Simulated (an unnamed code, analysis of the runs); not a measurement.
# Scatterers in a linear Cu chain, part 3 of 6

Aim: how strongly do single defects scatter electrons in this chain?

unnamed code; DFT LDA, plane waves, PAW; relaxation of a chain's period (the session's first sound run).

So far. Step 3 (Bands of the perfect wire): At the computed energy nearest the Fermi level there are 1 channel a spin, and the thermal average gives 1.13 G₀. Step 4 (Relaxation of the scattering region, 13 atoms, spin …): The largest force component on a free atom ends at 0.015 eV/Å, under the limit of 0.03. Te ends nearest to Cu at 2.31 Å and Cu at 2.31 Å.

### Step 5. Transmission between the leads, 13 atoms, spin none

This step: DFT LDA, plane waves, PAW; transmission of a junction in a chain (unnamed code).

The cell is now read as a scatterer between two semi-infinite leads, named by two sites one period apart. The scattering states in its self-consistent potential are matched to the leads' states at each energy. One point across is taken, as for a wire in vacuum.

Input file input.yaml:

```yaml
crystal:
  lattice:
    - [7.5, 0.0, 0.0]
    - [0.0, 7.5, 0.0]
    - [0.0, 0.0, 28.9005090836]
  atoms:
    - { symbol: Cu, position: [0.5, 0.5, 2.0e-10] }
    - { symbol: Cu, position: [0.5, 0.5, 0.0766356187] }
    - { symbol: Cu, position: [0.5, 0.5, 0.1532712372] }
    - { symbol: Cu, position: [0.5, 0.5, 0.2299068557] }
    - { symbol: Cu, position: [0.5, 0.5, 0.3061245245] }
    - { symbol: Cu, position: [0.5, 0.5, 0.3820640071] }
    - { symbol: Te, position: [0.5, 0.5, 0.46203663] }
    - { symbol: Cu, position: [0.5, 0.5, 0.5420118509] }
    - { symbol: Cu, position: [0.5, 0.5, 0.6179503798] }
    - { symbol: Cu, position: [0.5, 0.5, 0.6941837277] }
    - { symbol: Cu, position: [0.5, 0.5, 0.7700931442] }
    - { symbol: Cu, position: [0.5, 0.5, 0.8467287627] }
    - { symbol: Cu, position: [0.5, 0.5, 0.9233643812] }
kpoints:
  mp_grid: { grid: [1, 1, 5] }
scf:
  occupations: { method: fermi_dirac, width: 0.05 }
hamiltonian:
  xc: lda
output:
  transmission:
    e_range: [-2, 2]
    de: 0.035
    kmesh: [1, 1]
    reduced_basis: true
    leads: [[12, 0]]
  dos: { projected: true, e_range: [-4, 3] }
  write_potential: true
  write_density: true
  volumetric_format: npy
  elf: true
```

Started as:

```console
> dft run input.yaml --threads 4 --pin off --max-ram 8192MiB --backend cpu --events-out ev --progress --plain --runs-dir out
```

Numbers of over 12 decimals in the logs are rounded to 6 here.

Log:

```text
[...]
Crystal: 13 atoms, lattice volume = 1625.654 Å³
Basis set: ecut = 420 eV, 31777 PW (Γ)
Bands: 147, of which v1, the nominal top of the filled ones, is band 122 counted from 1 (121 counted from 0)
Symmetry: 8 space group operations
[...]
k-points: 3 of 5 (time reversal used)
[...]
SCF iter   1: F=—  HF=-85464.424561 eV  |F-HF|=—  |Δ(HF+E_count)|=         —  Δρ=1.09e-2  dr2=5.72e0  ethr=1.77e-3  ⟨swp⟩=7.3  Hψ=1895  notcnv=0  defer=22
[...]
SCF iter  23: F=-85464.321226 eV  HF=-85464.321226 eV  |F-HF|=4.98e-8  |Δ(HF+E_count)|=   9.50e-9  Δρ=1.84e-6  dr2=6.43e-8  ethr=4.10e-11  ⟨swp⟩=12.3  Hψ=1771  notcnv=0
SCF 1 converged in 23 iterations: F = -85464.321226 eV  dr2 = 6.43e-8
[...]
transmission: 36 of 216 steps passed
transmission: 72 of 216 steps passed
[...]
transmission: 216 of 216 steps passed
WARN: The output density's exchange-correlation potential varies sharply where the density is thin. Do not read a vacuum level from v_tot or v_xc, or from such a field of the output density. On a cell that repeats whose density bears no net charge and no dipole along the vacuum's axis use v_es (v_loc + v_h of the components); under efield.dipole_correction with no amplitude use v_es + v_field, which holds any externa [...]
SCF converged after 23 iterations
Free energy (F): -85464.321226 eV
[...]
Internal energy: -85464.103172 eV  (E = F + TS)
E sigma→0 (E₀):  -85464.212199 eV
Entropy (-TS):   -0.218054 eV (-16.773 meV/atom)
Fermi energy:    -3.455936 eV
[...]
--- Band table (eV) ---
  k-point 0: bands = [... 118 lower, -3.5818, -3.5818, -3.5252, -3.4821, -3.4821, -3.3193, -2.2395, -1.7450, ... 21 higher]
  k-point 1: bands = [... 118 lower, -3.6163, -3.5958, -3.5958, -3.4766, -3.4766, -3.2030, -2.3758, -1.5999, ... 21 higher]
  k-point 2: bands = [... 118 lower, -3.6215, -3.6207, -3.6207, -3.4694, -3.4694, -3.0345, -2.5765, -1.3852, ... 21 higher]
--- Transmission ---
  basis      : 497 plane waves across, 36 finite elements along
  points     : 1, standing for a mesh of 1 x 1
[...]
crystal 0  : Cu1, at the sites [12, 0], period 2.2148 Å, over 15.50 Å; its Hamiltonian steps by up to 17.0 meV
[...]
filled         : 32.6 meV over the level at which it is neutral
    channels       : 1.000000e0 a spin
[...]
junction   : crystal 0 to crystal 0, 0.41 to 27.10 Å
    transmission   : 6.402569e-1 a spin
    error estimate : 2.700913e-5 a spin from the reduction of the transverse basis, at the most 9.776877e-4 at -0.215000 eV
    conductance    : 9.0704e13 S/m² at 300 K (9.0782e13 on every other energy)
    error estimate : 0.1 % from the energy spacing and 0.0 % from band edges of the leads and from resonances (wavevectors taken as independent; lower de), 0.0 % from the reduction of the transverse basis, 6.0 % from the steps of its leads' Hamiltonians or their offsets (lay more layers), 7.8 % from the distance to neutral
    resistance     : 4.9681e-3 Ω µm² beyond half of each lead's own
```

It took 40 s on 4 threads of Intel Xeon 6975P-C (Granite Rapids), shared host; peak memory 3.1 GiB; 2.5 min of CPU time.

Numbers from this step:

| Quantity | Value |
| --- | --- |
| energy at zero smearing | -85464.2122 eV |
| transmission at the energy nearest the Fermi level, one spin | 0.6403 |
| step of the lead's Hamiltonian | 17 meV |
| conductance of the junction | 0.6585 G₀ |

Transmission, one spin against energy, zero at the Fermi level:

| energy (eV) | transmission, one spin |
| --- | --- |
| -2.000 | 1.47 |
| -1.930 | 1.88 |
| -1.790 | 1.53 |
| -1.615 | 1.26 |
| -1.405 | 0.389 |
| -1.230 | 1.31 |
| -1.195 | 1.22 |
| -0.985 | 1.14 |
| -0.810 | 0.957 |
| -0.600 | 0.896 |
| -0.390 | 1.07 |
| -0.250 | 1.11 |
| -0.215 | 1.10 |
| -0.005 | 0.640 |
| 0.205 | 0.571 |
| 0.415 | 0.511 |
| 0.590 | 0.474 |
| 0.800 | 0.446 |
| 1.010 | 0.430 |
| 1.185 | 0.422 |
| 1.395 | 0.416 |
| 1.605 | 0.409 |
| 1.815 | 0.398 |

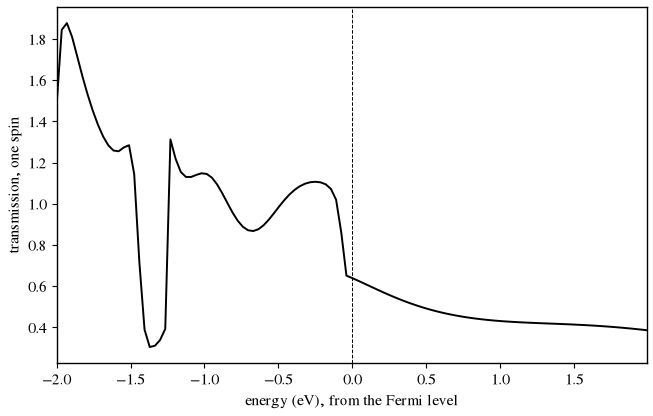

Transmission, one spin, plotted against energy.

Open channels of the lead, one spin against energy, zero at the Fermi level:

| energy (eV) | open channels of the lead, one spin |
| --- | --- |
| -2.000 | 3 |
| -1.790 | 3 |
| -1.615 | 3 |
| -1.405 | 3 |
| -1.195 | 4 |
| -0.985 | 5 |
| -0.810 | 6 |
| -0.600 | 6 |
| -0.390 | 4 |
| -0.215 | 4 |
| -0.005 | 1 |
| 0.205 | 1 |
| 0.415 | 1 |
| 0.590 | 1 |
| 0.800 | 1 |
| 1.010 | 1 |
| 1.185 | 1 |
| 1.395 | 1 |
| 1.605 | 1 |
| 1.815 | 1 |

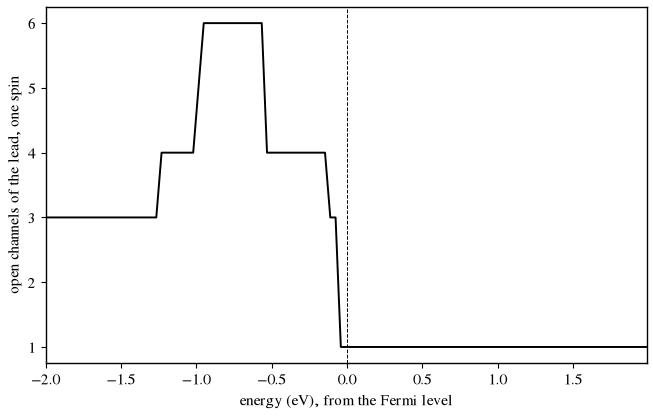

Open channels of the lead, one spin against energy.

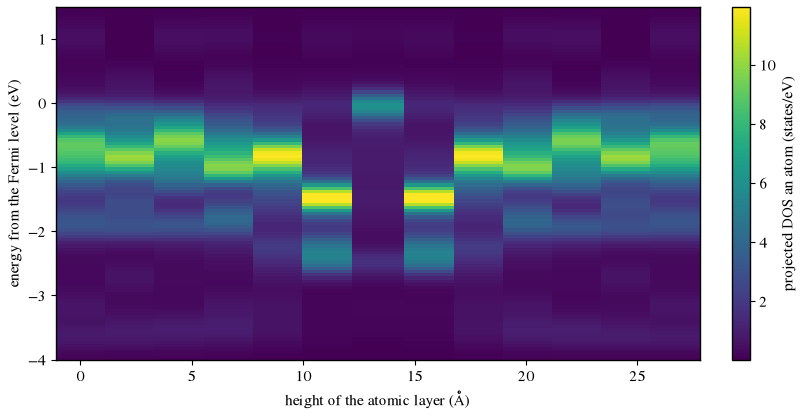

Projected DOS an atom over height of the atomic layer and energy from the Fermi level. Layers: Cu Cu Cu Cu Cu Cu Te Cu Cu Cu Cu Cu Cu (hydrogen named only where alone); broadened by a Gaussian of 0.15 eV, since few k-points sample the long cell.

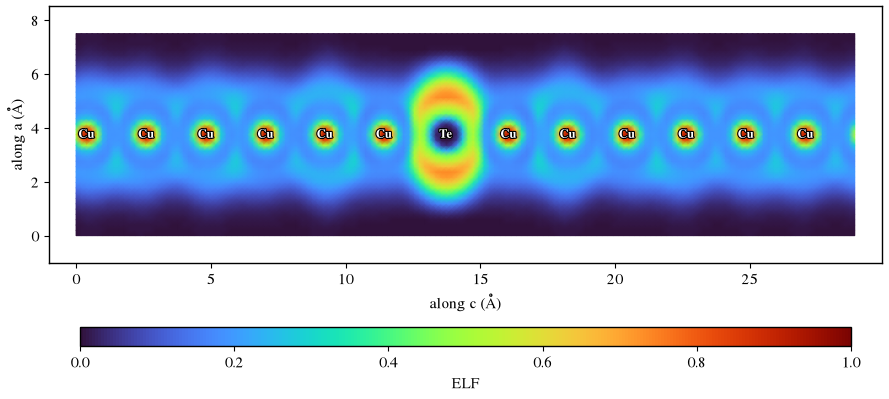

ELF in the ca plane at fractional y = 0.500, with atoms of Cu and Te within 0.2 Å of it. It is the smooth field of the valence electrons, not physical close to the nuclei.

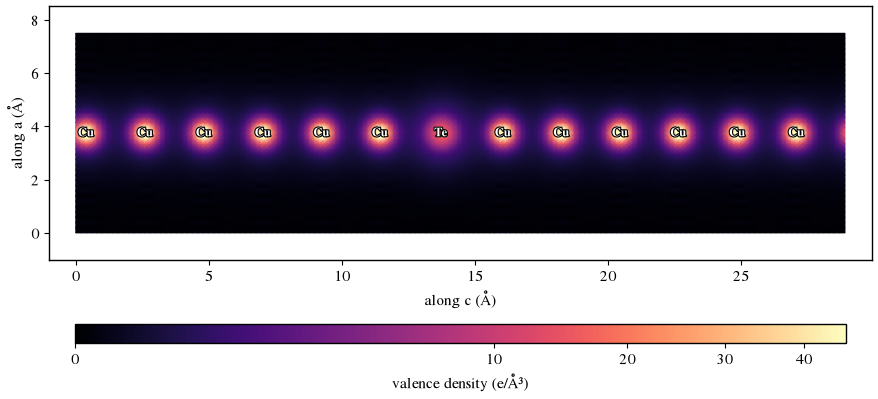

Valence density in the ca plane at fractional y = 0.500, with atoms of Cu and Te within 0.2 Å of it. It is the smooth field of the valence electrons, not physical close to the nuclei. The colour scale is stretched toward low values.

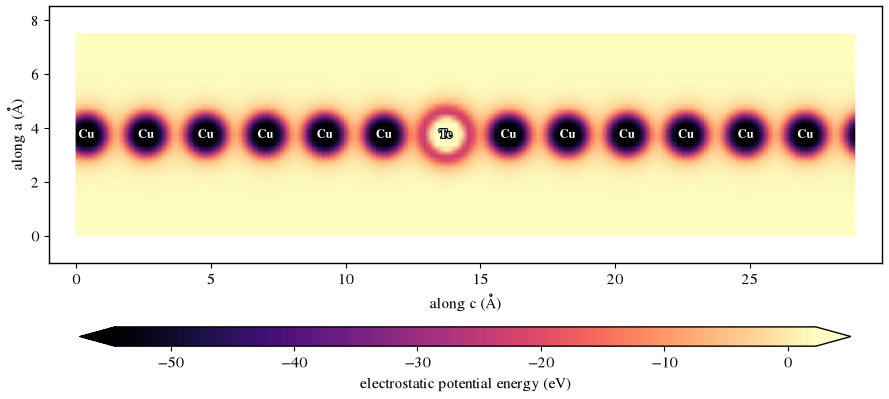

Electrostatic potential energy in the ca plane at fractional y = 0.500, with atoms of Cu and Te within 0.2 Å of it. With pseudopotentials it is smooth inside the atoms' cores, unlike the true potential.

By hand: the program gives 9.0704 × 10^13 S/m² over the cell's cross-section of 56.25 Å² = 5.625 × 10^-19 m², so one cell conducts 5.102 × 10^-5 S. Divided by G0 = 2e²/h = 7.748 × 10^-5 S this is 0.659 G0, a resistance of 19.6 kΩ.

The conductance is 0.658 G₀, with 1 channel a spin open in the lead. The lead's Hamiltonian steps by 17.0 meV, which the program lets pass, though it counts in the error estimate. The largest term of the program's error estimate is 8 %.

### Step 6. Conductance and thermopower from T(E)

This step: Landauer integrals over the computed T(E), interpolated linearly between its energies (analysis of the runs above).

Conductance and thermopower are moments of T(E) over the thermal window; sliding the window along E stands for a gate that leaves T(E) rigid.

Numbers from this step:

| Property | Result |
| --- | --- |
| conductance at 300 K, interpolated from T(E) | 0.6635 G₀ |
| thermopower at 300 K | 14.63 μV/K |
| Lorenz number over L0 | 1.103 |

T(E) held rigid; rough near sharp steps of T(E). Table of conductance at 300 K by shift of the leads' level:

| shift of the leads' level (eV) | conductance at 300 K (G₀) |
| --- | --- |
| -1.50 | 1.13 |
| -1.25 | 0.795 |
| -1.00 | 1.14 |
| -0.75 | 0.906 |
| -0.50 | 0.981 |
| -0.25 | 1.10 |
| 0.00 | 0.663 |
| 0.25 | 0.557 |
| 0.50 | 0.492 |
| 0.75 | 0.451 |
| 1.00 | 0.431 |
| 1.25 | 0.421 |
| 1.50 | 0.413 |

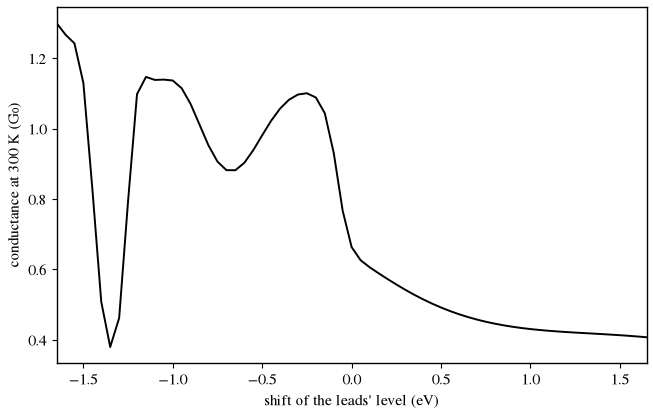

Conductance at 300 K against shift of the leads' level.

T(E) held rigid; rough near sharp steps of T(E). The thermopower at 300 K by shift of the leads' level:

| shift of the leads' level (eV) | thermopower at 300 K (μV/K) |
| --- | --- |
| -1.50 | 26.2 |
| -1.25 | -63.6 |
| -1.00 | 1.58 |
| -0.75 | 5.65 |
| -0.50 | -6.24 |
| -0.25 | 0.602 |
| 0.00 | 14.6 |
| 0.25 | 4.05 |
| 0.50 | 3.14 |
| 0.75 | 1.90 |
| 1.00 | 0.952 |
| 1.25 | 0.524 |
| 1.50 | 0.600 |

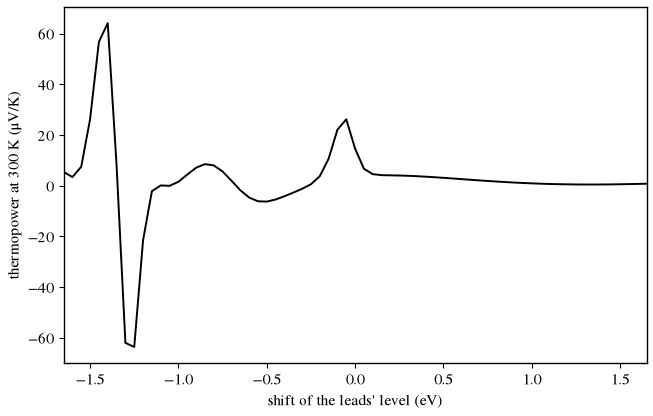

Thermopower at 300 K, plotted against shift of the leads' level.

The two levels move by half the bias each and T(E) is held rigid. Table of current from the zero-bias T(E) by bias:

| bias (V) | current from the zero-bias T(E) (μA) |
| --- | --- |
| 0.000 | 0 |
| 0.100 | 5.23 |
| 0.200 | 10.9 |
| 0.300 | 17.1 |
| 0.400 | 23.5 |
| 0.500 | 29.9 |
| 0.600 | 36.3 |
| 0.700 | 42.6 |
| 0.800 | 48.8 |
| 0.900 | 54.8 |
| 1.000 | 60.6 |
| 1.100 | 66.2 |
| 1.200 | 71.6 |
| 1.300 | 76.8 |
| 1.400 | 82.0 |
| 1.500 | 87.3 |
| 1.600 | 92.6 |
| 1.700 | 98.1 |
| 1.800 | 104 |
| 1.900 | 110 |
| 2.000 | 116 |

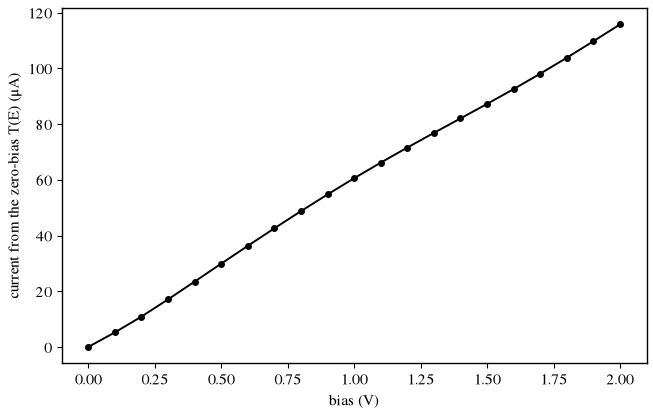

Current from the zero-bias T(E) against bias.

By hand, Mott's formula: S = −(π²k²T/3e) d ln T/dE, and π²k²T/3e = 7.33 μV/K × eV at 300 K. The computed T is 0.861 at -0.075 eV and 0.618 at +0.065 eV, so d ln T/dE ≈ -2.37 per eV and S ≈ 17.4 μV/K, against 14.6 from the integrals.

The thermopower is 14.6 μV/K. The Lorenz ratio is 1.10, where the Wiedemann-Franz law gives 1. Moving the level by up to 0.1 eV either way gives 4.6 to 26 μV/K.

(Continued in part 4 of 6.)

[Logs are printed without paths, hosts, clocks, repeated set-up lines and the standing remarks that a program may print on its own settings, such as how far it seeks lower states.]

[Hosts, paths, dates, database ids (printed as entryN), source tags and the programs' standing remarks are cut or masked in the printed files.]
